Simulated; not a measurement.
# Screened interactions in TaO2 (1T sheet), part 2 of 2

Wanted: the parameters of a Hubbard-Kanamori model for TaO2 (1T sheet).

Non-magnetic PBE, then constrained RPA, plane waves, PAW.

So far. Step 3 (Constrained RPA: Ta t2g, bands v1 to c2, 6×6×1 mesh …): On the Ta t2g shell, screening brings the on-site interaction from 11.1 eV down to U = 4.34 eV.

## (4) Constrained RPA: Ta t2g + anion p, bands v7 to c2, 6×6×1 mesh, medium accuracy

Level of this step: constrained RPA on PBE, plane waves, PAW.

File input.yaml:

```yaml
crystal:
  lattice:
    - [2.14945948, -2.14945948, 0.0]
    - [-2.14945948, 0.0, -2.14945948]
    - [16.6235821, 16.6235821, -16.6235821]
  atoms:
    - { symbol: Ta, position: [0.0, 0.0, 0.3211981356] }
    - { symbol: O, position: [0.3333333333, 0.6666666667, 0.3602235692] }
    - { symbol: O, position: [0.6666666667, 0.3333333333, 0.282172702] }
  periodic: [true, true, false]
kpoints:
  mp_grid: { grid: [9, 9, 1] }
hamiltonian:
  xc: pbe
scf:
  occupations: { method: gaussian, width: 0.08 }
  n_extra_bands: 19
  max_iter: 150
  lower_state_search: "off"
output:
  crpa:
    kmesh: [6, 6, 1]
    target_bands: [v7, c2]
    projections:
      - { species: Ta, l: d, shell: 5, orbitals: [dxz, dyz, dxy] }
      - { species: O, l: p, shell: 2 }
  local_orbitals:
    kmesh: [12, 12, 1]
    orbitals:
      - { species: Ta, l: d, shell: 5, orbitals: [dxz, dyz, dxy] }
      - { species: O, l: p, shell: 2 }
    window: { bands: [v7, c2] }
    seedname: lo
```

The run is started by

```console
> dft run input.yaml --threads 8 --pin off --max-ram 14745MiB --backend cpu --events-out ev --progress --plain --runs-dir out
```

Numbers of over 12 decimals in the logs are rounded to 6 here.

The program printed:

```text
[...]
Crystal: 3 atoms, lattice volume = 230.412 Å³
Basis set: ecut = 420 eV, 4465 PW (Γ)
Bands: 32, of which v1, the nominal top of the filled ones, is band 13 counted from 1 (12 counted from 0)
Symmetry: 12 space group operations
[...]
k-points: 12 of 81
[...]
SCF iter   1: F=—  HF=-11069.091454 eV  |F-HF|=—  |Δ(HF+E_count)|=         —  Δρ=2.93e-3  dr2=1.32e-2  ethr=1.77e-3  ⟨swp⟩=11.7  Hψ=2996  notcnv=0  defer=81
[...]
SCF iter   6: F=-11069.092104 eV  HF=-11069.092104 eV  |F-HF|=2.04e-8  |Δ(HF+E_count)|=   9.13e-7  Δρ=4.68e-6  dr2=5.78e-8  ethr=4.00e-10  ⟨swp⟩=23.9  Hψ=4089  notcnv=0
SCF 1 converged in 6 iterations: F = -11069.092104 eV  dr2 = 5.78e-8
[...]
cRPA screening: q 1/36
cRPA screening: q 2/36
cRPA screening: q 6/36 (q-point 3)
cRPA screening: q 10/36 (q-point 4)
cRPA screening: q 12/36 (q-point 8)
cRPA screening: q 14/36 (q-point 9)
cRPA screening: q 18/36 (q-point 10)
cRPA screening: q 22/36 (q-point 11)
cRPA screening: q 26/36 (q-point 12)
cRPA screening: q 28/36 (q-point 15)
cRPA screening: q 30/36 (q-point 16)
cRPA screening: q 34/36 (q-point 17)
cRPA screening: q 36/36 (q-point 22)
SCF converged after 6 iterations
Free energy (F): -11069.092104 eV
[...]
Internal energy: -11069.084272 eV  (E = F + TS)
E sigma→0 (E₀):  -11069.088188 eV
Entropy (-TS):   -0.007832 eV (-2.611 meV/atom)
Fermi energy:    -5.090724 eV
[...]
--- Band table (eV; the first three rows and the last of 12) ---
  k-point 0: bands = [... 9 lower, -9.6430, -9.1504, -9.1504, -4.9496, -4.9496, -3.4696, -2.3453, -0.4667, ... 15 higher]
  k-point 1: bands = [... 9 lower, -9.8047, -9.3898, -9.3732, -5.0283, -4.6119, -3.4344, -1.8340, -0.7695, ... 15 higher]
  k-point 2: bands = [... 9 lower, -10.9529, -9.7441, -9.1181, -5.2797, -3.8601, -3.3129, -1.2593, -0.2776, ... 15 higher]
  k-point 11: bands = [... 9 lower, -10.5069, -10.5069, -9.8828, -4.1473, -3.6380, -3.6380, 0.5965, 0.5965, ... 15 higher]
  the weakly bound empty levels are not read free of the cell's end (no_gap_told)
[...]
χ-basis size per q: N_G = 793..846
[...]
Each shell's averages of U are screened by what lies outside the whole window alone: parameters of one model of all the shells.
    Site 0, 5D, 3 of 5 d orbitals (Wannier functions 1, 2, 3; wannier90's mr 2, 3, 5):
      screened: U = 6.6584 eV, U' = 5.8002 eV, J = 0.4367 eV
      screened, to within: U = 2.0e-2 eV, U' = 2.0e-2 eV, J = 7.6e-4 eV
      bare: V = 12.9740 eV, V' = 11.8738 eV, J = 0.5719 eV
    Site 1, 2P, 3 of 3 p orbitals (Wannier functions 4, 5, 6; wannier90's mr 1, 2, 3):
      screened: U = 8.5532 eV, U' = 7.0906 eV, J = 0.7015 eV
      screened, to within: U = 4.0e-2 eV, U' = 4.0e-2 eV, J = 1.2e-3 eV
      bare: V = 18.6808 eV, V' = 16.7834 eV, J = 0.9213 eV
    Site 2, 2P, 3 of 3 p orbitals (Wannier functions 7, 8, 9; wannier90's mr 1, 2, 3):
      screened: U = 8.5532 eV, U' = 7.0906 eV, J = 0.7015 eV
      screened, to within: U = 4.0e-2 eV, U' = 4.0e-2 eV, J = 1.2e-3 eV
      bare: V = 18.6808 eV, V' = 16.7834 eV, J = 0.9213 eV
[...]
```

Run time: 85 s. Hardware: 8 threads of Arm Neoverse V2, shared host; peak memory 2.3 GiB; 10 min of CPU time.

Numbers from this step:

```
U                                                 : 6.658 eV
U prime (inter-orbital)                           : 5.800 eV
J                                                 : 0.4367 eV
bare V                                            : 12.97 eV
bare J                                            : 0.5719 eV
stated bound on U                                 : 0.01908 eV
U over bare V                                     : 0.5132
electrons in the window                           : 13.00
head of the constrained inverse dielectric matrix : 0.8234
least eigenvalue of the projection's overlap      : 0.6469
target functions                                  : 9
bands in the sums                                 : 30
r.m.s. miss of the model bands                    : 1.50e-4 eV
width of the target bands                         : 11.36 eV
weight of the projected orbitals in the window    : 0.9567
```

On the Ta t2g shell, screening brings the on-site interaction from 13.0 eV down to U = 6.66 eV.

Kanamori averages over each shell's functions. Crpa shells, by row:

| site | element | shell | orbitals | U (eV) | U' (eV) | J (eV) | bare V (eV) | bare V' (eV) | bare J (eV) | bound on U (eV) |
| --- | --- | --- | --- | --- | --- | --- | --- | --- | --- | --- |
| 1 | Ta | 5D | 3 | 6.658 | 5.8 | 0.4367 | 12.97 | 11.87 | 0.5719 | 0.01908 |
| 2 | O | 2P | 3 | 8.553 | 7.091 | 0.7015 | 18.68 | 16.78 | 0.9213 | 0.03987 |
| 3 | O | 2P | 3 | 8.553 | 7.091 | 0.7015 | 18.68 | 16.78 | 0.9213 | 0.03987 |

Projected local orbitals of the target window. The electronic bands at the labelled points (eV, zero at the Fermi level; # counts the bands kept):

| point | #3 | #4 | #5 | #6 | #7 | #8 | #9 |
| --- | --- | --- | --- | --- | --- | --- | --- |
| Γ | -7.24 | -4.55 | -4.06 | -4.06 | 0.14 | 0.14 | 1.62 |
| M | -5.94 | -5.90 | -4.62 | -4.51 | -0.72 | 2.47 | 2.73 |
| K | -6.80 | -5.42 | -5.42 | -4.79 | 0.94 | 1.45 | 1.45 |
| Γ | -7.24 | -4.55 | -4.06 | -4.06 | 0.14 | 0.14 | 1.62 |

The same for Kohn-Sham, solved directly:

| point | #3 | #4 | #5 | #6 | #7 | #8 | #9 |
| --- | --- | --- | --- | --- | --- | --- | --- |
| Γ | -7.24 | -4.55 | -4.06 | -4.06 | 0.14 | 0.14 | 1.62 |
| M | -5.94 | -5.90 | -4.62 | -4.51 | -0.72 | 2.47 | 2.73 |
| K | -6.80 | -5.42 | -5.42 | -4.79 | 0.94 | 1.45 | 1.45 |
| Γ | -7.24 | -4.55 | -4.06 | -4.06 | 0.14 | 0.14 | 1.62 |

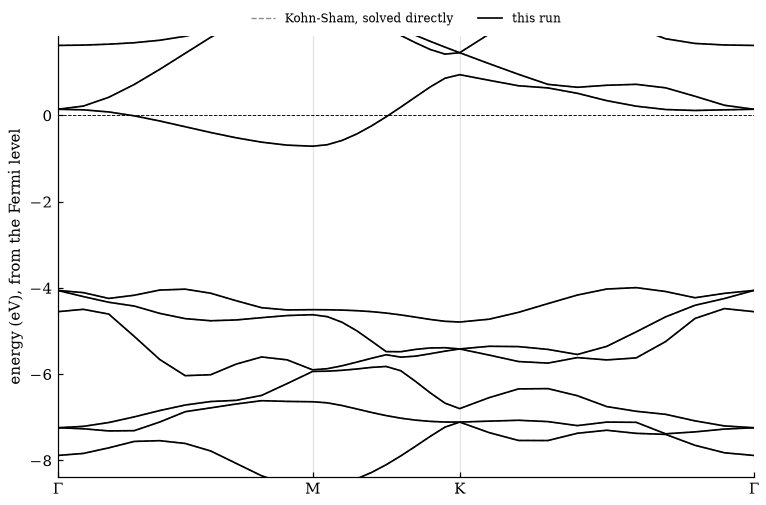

Electronic bands along the path; dashed: Kohn-Sham, solved directly.

Onsite levels, by row:

| orbital | level less Fermi level (eV) |
| --- | --- |
| Ta1 dxz | -0.4564 |
| Ta1 dyz | -0.4564 |
| Ta1 dxy | -0.4564 |
| O2 pz | -5.205 |
| O2 px | -5.205 |
| O2 py | -5.205 |
| O3 pz | -5.205 |
| O3 px | -5.205 |
| O3 py | -5.205 |

Largest distinct elements between sites. Hoppings, by row:

| from | to | cell | distance (Å) | t (eV) |
| --- | --- | --- | --- | --- |
| Ta1 dxy | O3 px | 0 0 0 | 2.084 | 1.507 |
| Ta1 dxz | Ta1 dxz | 0 -1 0 | 3.04 | -0.9323 |
| O2 pz | O3 pz | -1 -1 0 | 4.168 | 0.8324 |
| Ta1 dxy | Ta1 dyz | 0 1 0 | 3.04 | 0.3599 |
| Ta1 dxy | Ta1 dxy | 0 -1 0 | 3.04 | 0.3074 |
| Ta1 dxz | O2 px | 0 -1 0 | 2.084 | 0.2419 |
| O2 px | O3 px | 1 1 0 | 4.168 | -0.1832 |
| O3 py | O2 py | 0 -1 0 | 2.851 | 0.1342 |
| Ta1 dxy | O2 px | -2 -1 0 | 4.777 | 0.1318 |
| O2 px | O3 pz | -1 0 0 | 2.851 | 0.1233 |
| O3 py | O2 pz | -1 -1 0 | 4.168 | 0.1133 |
| Ta1 dxz | Ta1 dxz | 0 2 0 | 6.08 | 0.0853 |

## (5) The windows together

Times are wall times on 8 threads of Arm Neoverse V2, shared host, good to a factor of about two.

| target | bands | functions | width (eV) | bare V (eV) | U (eV) | U′ (eV) | J (eV) | U/V | time |
| --- | --- | --- | --- | --- | --- | --- | --- | --- | --- |
| Ta t2g | v1–c2 | 3 | 3.45 | 11.08 | 4.34 | 3.71 | 0.30 | 0.39 | 23 s |
| Ta t2g + anion p | v7–c2 | 9 | 11.36 | 12.97 | 6.66 | 5.80 | 0.44 | 0.51 | 85 s |

## (6) What came out

```yaml
ta_t2g: U 4.34 eV, U′ 3.71 eV, J 0.30 eV, bare V 11.1 eV
ta_t2g_anion_p: U 6.66 eV, U′ 5.80 eV, J 0.44 eV, bare V 13.0 eV
method: constrained RPA on non-magnetic PBE, 6×6×1 mesh, static; search for lower states off
```

What this shows: For Ta t2g, screening cuts the on-site interaction from 11.08 eV to 4.34 eV (39 %), while J goes only from 0.42 eV to 0.30 eV: the monopole is screened far more than the multipoles. U − 2J differs from U′ by +0.01 eV, so the Kanamori relation holds well. U is 1.3 times the width of the target bands. With the window Ta t2g + anion p U becomes 6.66 eV and the bare V 12.97 eV, so U/V goes from 0.39 to 0.51. The parent state is non-magnetic and the interaction static (zero frequency); U depends on the window and the orbitals, so it belongs to this model alone. The bands cross the Fermi level under this constraint, which need not be the crystal's state: magnetic order, correlation or a lattice distortion may open a gap. Spin-orbit coupling, which is strong for atoms this heavy, is left out. A window that holds the anion p bands defines a model with explicit ligands; its U belongs to that model and is not the U of DFT+U.

[Paths, hosts, dates, memory and timing lines, banners, echoed tables and standing remarks are left out of the program output.]

[Logs are printed without paths, hosts, clocks, repeated set-up lines and the standing remarks that a program may print on its own settings, such as how far it seeks lower states.]

[Runs of the session that timed out or met a known fault of the program may be left out.]

[Hosts, paths, dates, database ids (printed as entryN), source tags and the programs' standing remarks are cut or masked in the printed files.]
